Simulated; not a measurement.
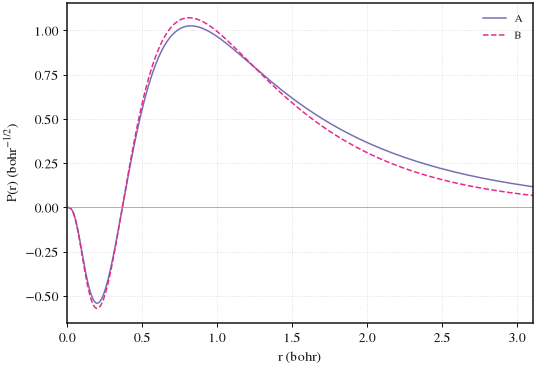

The Fm²⁺ ion was computed in two configurations: [Rn] 5f10 7p2; [Rn] 5f12. The calculation used the in-house radial solver at this level: scalar-relativistic Kohn-Sham, LDA (Slater exchange, Perdew-Wang correlation), spin-unpolarised, spherical densities, point nucleus.

The plot shows P(r) = r R(r) of the 5f orbital in both runs (large components where relativistic).

Which curve belongs to which run?

Answer. A is [Rn] 5f12 (⟨r⟩ = 1.11 bohr, eigenvalue −20.0 eV); B is [Rn] 5f10 7p2 (⟨r⟩ = 1.03 bohr, eigenvalue −36.0 eV). The orbital is smaller where the other electrons screen the nucleus less.

Cost: of two timed runs behind this, the shorter needed 0.21 s of wall time and the longer 0.22 s, on one thread (processor not recorded).
